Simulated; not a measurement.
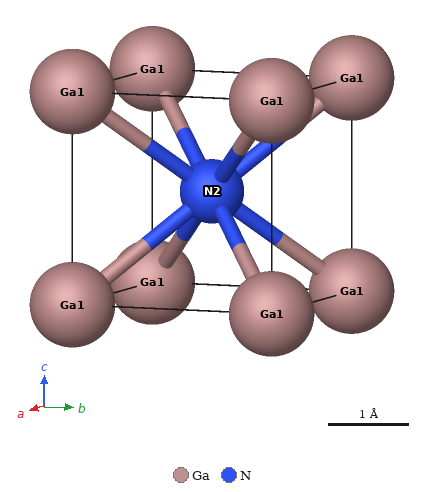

*The structure as given in the input (ball-and-stick view of the cell of the calculation, seen slightly off an axis; atoms are numbered from 1 in the order of the input).*

## Single-point calculation of GaN

GaN (2 atoms in the cell), computed with DFT, r2SCAN, plane waves, PAW, no spin polarisation.

The structure was built on a prototype by a generator. The geometry comes from this level: r2SCAN. It belongs to a series of runs on one base structure; here: basis.xc_grid = 3. Figures and captions count atoms from 1; the log counts them from 0 in places.

### Input file
```yaml
crystal:
  lattice:
    - [2.6955546006, 0.0, 0.0]
    - [0.0, 2.6955546006, 0.0]
    - [0.0, 0.0, 2.6955546006]
  atoms:
    - { symbol: Ga, position: [0.0, 0.0, 0.0] }
    - { symbol: "N", position: [0.5, 0.5, 0.5] }
kpoints:
  mp_grid: { grid: [6, 6, 6] }
hamiltonian:
  xc: r2scan
scf:
  occupations: { method: fermi_dirac, width: 0.02 }
  n_extra_bands: 4
output:
  forces: true
  stress: true
  eigenvalues: true
basis:
  xc_grid: 3
```

Machine: 4 threads of an x86-64 CPU, shared host.

Launch command:
```bash
dft run input.yaml --threads 4 --pin off --max-ram 3686MiB --backend cpu --events-out ev --progress --plain --runs-dir out
```

### What the program printed
```
scf.n_extra_bands = 4 over 9 filled bands (N_el = 18.0): the run solves 13 bands
Engine: dft, x86_64-unknown-linux-gnu
Pseudopotentials: kind: paw
Pseudopotential: Ga, paw, valence charge 13, recommended cutoff 500 eV (meta_gga), Ga.paw
Pseudopotential: N, paw, valence charge 5, recommended cutoff 500 eV (meta_gga), N.paw
Functional definition: r2SCAN
  parameter k0 = 0.174
  parameter k1 = 0.065
  parameter a1 = 4.9479
  exchange = r2scan_x(k0 = k0, k1 = k1, a1 = a1)
  correlation = r2scan_c
Crystal: 2 atoms, lattice volume = 19.586 Å³
Basis set: ecut = 500 eV, 485 PW (Γ), exchange–correlation on 60×60×60 points (27 copies of the dense FFT grid, shifted against one another)
Bands: 13, of which v1, the nominal top of the filled ones, is band 9 counted from 1 (8 counted from 0)
Symmetry: 48 space group operations
Space group: Pm-3m (ITA 221), of the structure as read, at distance tolerance 2.7e-5 Å
k-points: 20 of 216
Non-local potential: Ga, projectors of the file, l = 0: 2, l = 1: 2, l = 2: 3, l = 3: 1
Non-local potential: N, projectors of the file, l = 0: 2, l = 1: 2, l = 2: 1
PAW form: soft (Blöchl's): semilocal exchange-correlation on the pseudo side does not see the compensation charge
PAW frozen core: Ga, regenerated for the run's functional (the file was generated under x = pbe(κ = 0.804, μ = 0.2195149727645171), c = pbe(β = 0.06672455060314922))
PAW frozen core: N, regenerated for the run's functional (the file was generated under x = pbe(κ = 0.804, μ = 0.2195149727645171), c = pbe(β = 0.06672455060314922))
PAW one-centre angular grid: Ga, 590 points (default); XC on 160 Gauss nodes
PAW one-centre angular grid: N, 302 points (default); XC on 160 Gauss nodes
Initial density: superposition of atomic densities (neutral atoms: chi_scale 0, normalization atom), corrected by the library's trained network
Initial wavefunctions: pseudopotential atomic-orbital guess
Functional: x = r2scan, c = r2scan; τ floored in thin density (d = 2e-4 eV/Å³)
SCF iter   1: F=—  HF=-4172.653565 eV  |F-HF|=—  |Δ(HF+E_count)|=         —  Δρ=1.25e-2  dr2=1.23e-2  dr2_τ=4.12e-2  ethr=1.77e-3  ⟨swp⟩=4.7  Hψ=1409  notcnv=0
preconditioner: auto → none  [metal: Δε(μ)=0.015 eV  Ē_g=19.451 eV  σ=0.020 eV  W_gap=0.19  n_scr=6 (ndim 8)  ℏωp=35.6 eV  f_vac=0.000  D(μ)=2.67/eV (n_scr^D=32)  sad-step TF]
SCF iter   2: F=—  HF=-4172.714364 eV  |F-HF|=—  |Δ(HF+E_count)|=   6.08e-2  Δρ=6.73e-3  dr2=6.90e-3  dr2_τ=1.54e-4  ethr=6.82e-5  ⟨swp⟩=2.1  Hψ=684  notcnv=0
SCF iter   3: F=—  HF=-4172.714708 eV  |F-HF|=—  |Δ(HF+E_count)|=   3.43e-4  Δρ=4.03e-3  dr2=1.46e-3  dr2_τ=2.68e-4  ethr=3.83e-5  ⟨swp⟩=2.4  Hψ=429  notcnv=0
SCF iter   4: F=—  HF=-4172.714595 eV  |F-HF|=—  |Δ(HF+E_count)|=   1.12e-4  Δρ=1.15e-3  dr2=1.49e-4  dr2_τ=2.28e-5  ethr=8.10e-6  ⟨swp⟩=2.4  Hψ=444  notcnv=0
SCF iter   5: F=—  HF=-4172.714613 eV  |F-HF|=—  |Δ(HF+E_count)|=   1.80e-5  Δρ=1.23e-4  dr2=1.20e-6  dr2_τ=2.15e-7  ethr=8.28e-7  ⟨swp⟩=2.0  Hψ=330  notcnv=0
SCF iter   6: F=—  HF=-4172.714613 eV  |F-HF|=—  |Δ(HF+E_count)|=   5.70e-7  Δρ=5.23e-5  dr2=6.40e-7  dr2_τ=3.81e-8  ethr=6.64e-9  ⟨swp⟩=2.0  Hψ=440  notcnv=0
SCF iter   7: F=-4172.714613 eV  HF=-4172.714613 eV  |F-HF|=8.00e-10  |Δ(HF+E_count)|=   2.34e-8  Δρ=3.48e-6  dr2=1.48e-9  dr2_τ=8.32e-10  ethr=5.56e-10  ⟨swp⟩=2.8  Hψ=949  notcnv=0
the search or the solves at the SCF's close seem to have found levels that the self-consistency loop had missed (the run counts 1). By its estimate they hold under 1e-12 electrons; where the run keeps them, the occupations were computed again with them
SCF 1 converged in 7 iterations: F = -4172.714613 eV  dr2 = 1.48e-9
  greatest PAW one-centre occupation: 0.996 electrons in one spin orbital (limit 2), on the Ga atom at site 0 (counted from 0), in its partial waves of l = 2
```

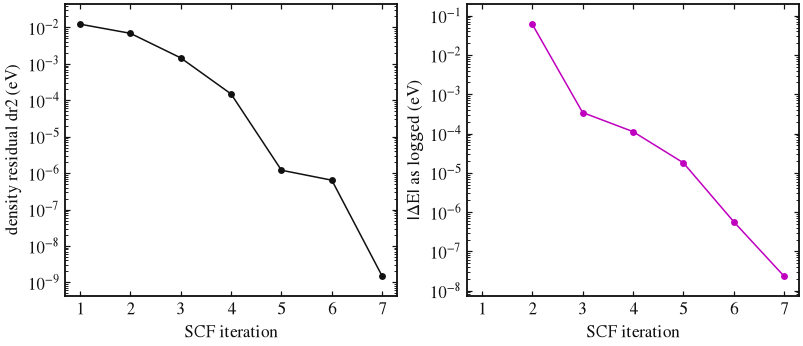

*Convergence of the self-consistent field: density residual dr2 and size of the energy change against the SCF iteration.*

The residual falls at every step.

```
SCF converged after 7 iterations
Free energy (F): -4172.714613 eV
Harris-Foulkes:  -4172.714613 eV  (|F-HF|=8.00e-10)
Internal energy: -4172.711563 eV  (E = F + TS)
E sigma→0 (E₀):  -4172.713088 eV
Entropy (-TS):   -0.003050 eV (-1.525 meV/atom)
Fermi energy:    13.478877 eV
--- Per-component energies (eV) ---
  E_band       = 26.792210
  E_kinetic    = 244.082875
  E_local      = -1666.821250  (includes V_loc(G=0)·N_el)
  E_nonlocal   = 477.815640
  E_hartree    = 779.832226
  E_xc         = -120.505835
  E_vxc        = -141.923027  (∫ρ·V_xc dr)
  E_paw        = -2137.763421  (= ΣΔE_a)
  E_vpaw       = -453.781555  (= ΣTr[D̂ρ^β])
  E_aug_tail   = -0.000025  (compensation charges beyond the density's cutoff)
  E_vtau       = 7.756850  (kinetic-family band-sum trace: ∫τ·v_τ [+ j·A + Jᵃ·Aᵃ] dr)
  E_ewald      = -1748.669137
  E_core_change = -0.682634  (= ΣΔE_core)
  E_smearing   = -0.003050  (= −TS)
  E_closure    = -0.000000  (closes the sum)
  Σ components = -4172.714613   (vs F -4172.714613, Δ=0.00e0)
--- Forces (eV/Å), atoms counted from 1 ---
  atom   1  Ga    -0.00000000     0.00000000     0.00000000
  atom   2  N      0.00000000     0.00000000    -0.00000000
  max |Σ_I F_I| component: 9.86e-31 eV/Å
--- Stress (GPa, compression-positive) ---
        0.449361       0.000000      -0.000000
        0.000000       0.449361       0.000000
        0.000000       0.000000       0.449361
  P = ⅓ Tr σ = 0.4494 GPa (4.494 kbar)
--- Band table (eV; the first three rows and the last of 20) ---
  k-point 0: bands = ["-5.1134", "-2.8611", "-2.8611", "-2.3102", "-2.3102", "-2.3102", "11.8450", "11.8450", "11.8450", "11.9939", "23.8345", "23.8345", "28.4157"]
  k-point 1: bands = ["-4.6679", "-2.8489", "-2.7754", "-2.3609", "-2.3609", "-2.3060", "8.5180", "12.1812", "12.1812", "14.2655", "23.2897", "24.3414", "27.6156"]
  k-point 2: bands = ["-3.5084", "-2.8245", "-2.6028", "-2.4602", "-2.4602", "-2.2975", "5.1073", "12.9378", "12.9378", "16.0279", "21.0495", "25.8578", "25.8578"]
  k-point 19: bands = ["-2.8144", "-2.8144", "-2.8144", "-2.1588", "-2.1588", "0.6110", "9.9950", "9.9950", "9.9950", "14.9968", "14.9968", "14.9968", "17.2025"]
```

### Key numbers

```tsv
quantity	value
outcome	converged
space group (tolerance 0.01 Å)	Pm-3m (221)
electrons treated	18
free energy	−4172.7146 eV
Fermi energy	13.479 eV
band gap	none (metallic)
pressure	0.45 GPa
largest force (length of the vector)	under 0.001 eV/Å
wall time	2.9 s (CPU time 3.4 s)
peak memory	0.33 GiB
```

### Remarks

Settings chosen away from the usual ones: basis.xc_grid = 3.
